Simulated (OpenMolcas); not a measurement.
# C3H8S (1-propanethiol): a chain of runs

We compute a series of 9 runs (UHF/def2-SVP, CASSCF(8,8)/def2-SVP, CASPT2(8,8)/def2-SVP, CASPT2[IPEA 0](8,8)/def2-SVP, SC-NEVPT2(8,8)/def2-SVP, PC-NEVPT2(8,8)/def2-SVP, MC-PDFT[tPBE](8,8)/def2-SVP, MC-PDFT[ftPBE](8,8)/def2-SVP, and more) of C3H8S (1-propanethiol). 

The calculation is run with OpenMolcas 26.06.

**1. Starting point**

C3H8S has 12 atoms, charge 0, and is taken as a singlet. SMILES: `CCCS`. The C1–H5 distance was set to 1.641 Å, away from the relaxed value. At this shape a bond of the SMILES string is far longer than usual.

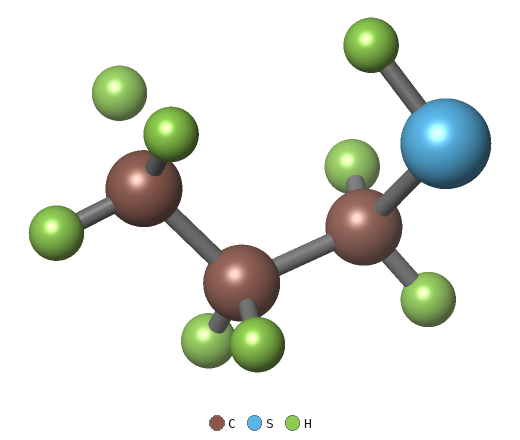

Viewed from a chosen angle; carbon brown, sulfur blue, hydrogen green.

**2. A single-point energy at UHF/def2-SVP (run 1)**

step1.inp reads:

```
&GATEWAY
BASLIB = $CurrDir
COORD
12
bohr
C     -2.50416868    -0.73491449     0.51520170
C      0.00633247    -1.38800384     1.73672067
C      2.15192751     0.37208707     1.00105029
S      1.83086305     3.60710923     2.08877665
H     -2.26691546    -0.67992346    -2.57701952
H     -3.17955680     1.11418252     1.13711057
H     -3.95207684    -2.11970579     1.00785330
H      0.55888839    -3.31023325     1.19455824
H     -0.19038802    -1.38516925     3.79501036
H      3.92260089    -0.26248296     1.85199396
H      2.43878794     0.38380338    -1.04382235
H     -0.03070616     4.30517406     0.51576862
BASIS = def2-SVP
GROUP = NoSym
&SEWARD
&SCF
UHF
SCRAMBLE = 0.25
PRORBITALS = 1 1
```

The basis set def2-SVP is read from a file made from the Basis Set Exchange's data (not shown).

Run with:

```console
$ export MOLCAS_MEM=1860
$ pymolcas step1.inp > step1.log
```

What it wrote, shortened:

```text
--- Start Module: gateway ---
[...]
--- Stop Module: gateway /rc=_RC_ALL_IS_WELL_ ---
--- Start Module: seward ---
[...]
      Basis functions          100
--- Stop Module: seward /rc=_RC_ALL_IS_WELL_ ---
[...]
--- Start Module: scf ---
[...]
       Convergence after  21 Iterations
[...]
::    Total SCF energy                               -515.4998596366
[...]
      Total spin, S                                     0.0000000001
[...]
      Total electronic charge=   42.000000
      Total            charge=   -0.000000
[...]
      Dipole Moment (debye):
      Origin of the operator (angstrom)=    0.3596    0.6427    0.7777
                   X= -4.8578E-01               Y= -1.2919E+00               Z= -1.1161E-01           Total=  1.3847E+00
      Quadrupole Moment (debye*angstrom):
[...]
--- Stop Module: scf /rc=_RC_ALL_IS_WELL_ ---
[...]
```

It took 13 s on 1 thread of Arm Neoverse V2, shared host; peak memory 0.56 GiB.

**3. The energy at CASSCF(8,8)/def2-SVP (run 2)**

step2.input reads:

```
* C3H8S CASSCF
&GATEWAY
BasLib=$CurrDir
Coord
12
bohr
C     -2.50416868    -0.73491449     0.51520170
C      0.00633247    -1.38800384     1.73672067
C      2.15192751     0.37208707     1.00105029
S      1.83086305     3.60710923     2.08877665
H     -2.26691546    -0.67992346    -2.57701952
H     -3.17955680     1.11418252     1.13711057
H     -3.95207684    -2.11970579     1.00785330
H      0.55888839    -3.31023325     1.19455824
H     -0.19038802    -1.38516925     3.79501036
H      3.92260089    -0.26248296     1.85199396
H      2.43878794     0.38380338    -1.04382235
H     -0.03070616     4.30517406     0.51576862
Basis=def2-SVP
Group=NoSym
&SEWARD
&RASSCF
FileOrb=$CurrDir/step1.UnaOrb
Spin=1
Nactel=8 0 0
Inactive=17
Ras2=8
OrbListing=Nothing
OrbAppear=Compact
```

The basis set def2-SVP is read from a file made from the Basis Set Exchange's data (not shown).

Run with:

```console
$ export MOLCAS_MEM=1860
$ pymolcas step2.input > step2.log
```

What it wrote, shortened:

```text
--- Start Module: gateway ---
[...]
--- Stop Module: gateway /rc=_RC_ALL_IS_WELL_ ---
--- Start Module: seward ---
[...]
      Basis functions          100
--- Stop Module: seward /rc=_RC_ALL_IS_WELL_ ---
[...]
--- Start Module: rasscf ---
[...]
      Number of active orbitals                  8
[...]
      Spin quantum number                      0.0
[...]
      Active orbitals                            8
[...]
      Number of CSFs                          1764
[...]
      Number of root(s) required                 1
[...]
      Convergence after 27 iterations
[...]
      printout of CI-coefficients larger than  0.05 for root  1
      energy=    -515.579864
      conf/sym  11111111     Coeff  Weight
             1  22220000  -0.96244 0.92629
            23  22200020   0.07107 0.00505
            54  u22du00d   0.05325 0.00284
            60  22020200   0.20413 0.04167
            88  20222000   0.05747 0.00330
           101  ud22u0d0  -0.06039 0.00365
[...]
      Natural orbitals and occupation numbers for root  1
      sym 1:   1.975799   1.982804   1.913861   1.976741   0.030370   0.086142   0.021091   0.013190
      ************************************************************************************************************************
      *                                                    Final results                                                     *
[...]
::    RASSCF root number  1 Total energy:   -515.57986391
[...]
      Total electronic charge=   42.000000
      Total            charge=   -0.000000
[...]
      Dipole Moment (debye):
      Origin of the operator (angstrom)=    0.3596    0.6427    0.7777
                   X= -4.9179E-01               Y= -1.2496E+00               Z= -3.0192E-01           Total=  1.3764E+00
      Quadrupole Moment (debye*angstrom):
[...]
--- Stop Module: rasscf /rc=_RC_ALL_IS_WELL_ ---
[...]
```

Wall time 19 s (1 thread of Arm Neoverse V2, shared host); peak memory 0.56 GiB.

**4. The energy at CASPT2(8,8)/def2-SVP (run 3)**

step3.inp reads:

```
>>> EXPORT MOLCAS_PRINT=2
&GATEWAY
BasLib
$CurrDir
Coord
12
bohr
C     -2.50416868    -0.73491449     0.51520170
C      0.00633247    -1.38800384     1.73672067
C      2.15192751     0.37208707     1.00105029
S      1.83086305     3.60710923     2.08877665
H     -2.26691546    -0.67992346    -2.57701952
H     -3.17955680     1.11418252     1.13711057
H     -3.95207684    -2.11970579     1.00785330
H      0.55888839    -3.31023325     1.19455824
H     -0.19038802    -1.38516925     3.79501036
H      3.92260089    -0.26248296     1.85199396
H      2.43878794     0.38380338    -1.04382235
H     -0.03070616     4.30517406     0.51576862
Basis
def2-SVP
Group
NoSym
&SEWARD
&RASSCF
FileOrb
$CurrDir/step2.RasOrb
Spin
1
Nactel
8 0 0
Inactive
17
Ras2
8
OrbListing
Nothing
OrbAppear
Compact
&CASPT2
IPEA
0.25
Imaginary
0.1
Frozen
8
```

The basis set def2-SVP is read from a file made from the Basis Set Exchange's data (not shown).

Run with:

```console
$ export MOLCAS_MEM=1860
$ pymolcas step3.inp > step3.log
```

What it wrote, shortened:

```text
--- Start Module: gateway ---
[...]
--- Stop Module: gateway /rc=_RC_ALL_IS_WELL_ ---
[...]
      Basis functions          100
[...]
--- Start Module: rasscf ---
[...]
      Number of active orbitals                  8
[...]
      Spin quantum number                      0.0
[...]
      Active orbitals                            8
[...]
      Number of CSFs                          1764
[...]
      Number of root(s) required                 1
[...]
      Convergence after  5 iterations
[...]
      printout of CI-coefficients larger than  0.05 for root  1
      energy=    -515.579864
      conf/sym  11111111     Coeff  Weight
             1  22220000  -0.96244 0.92630
            23  22200020   0.07106 0.00505
            54  u22du00d   0.05324 0.00283
            60  22020200   0.20412 0.04167
            88  20222000   0.05747 0.00330
           101  ud22u0d0  -0.06038 0.00365
[...]
      Natural orbitals and occupation numbers for root  1
      sym 1:   1.975801   1.982805   1.913870   1.976743   0.030368   0.086133   0.021090   0.013190
      ************************************************************************************************************************
      *                                                    Final results                                                     *
[...]
::    RASSCF root number  1 Total energy:   -515.57986391
[...]
      Total electronic charge=   42.000000
      Total            charge=   -0.000000
[...]
      Dipole Moment (debye):
      Origin of the operator (angstrom)=    0.3596    0.6427    0.7777
                   X= -4.9180E-01               Y= -1.2496E+00               Z= -3.0190E-01           Total=  1.3764E+00
      Quadrupole Moment (debye*angstrom):
[...]
--- Stop Module: rasscf /rc=_RC_ALL_IS_WELL_ ---
[...]
--- Start Module: caspt2 ---
[...]
 ###    WARNING: User changed nr of frozen orbitals.                         ###
 ###############################################################################
[...]
      E2 (Variational):          -0.5101270214
      Total energy:            -516.0899909311
[...]
      Reference weight:           0.85001
[...]
::    CASPT2 Root  1     Total energy:   -516.08999093
[...]
--- Stop Module: caspt2 /rc=_RC_ALL_IS_WELL_ ---
[...]
```

It took 13 s on 1 thread of Arm Neoverse V2, shared host; peak memory 0.56 GiB.

Runs 4 to 8 aren't shown in full; the table further down has their settings and results.

(Part 1 of 2 ends here.)
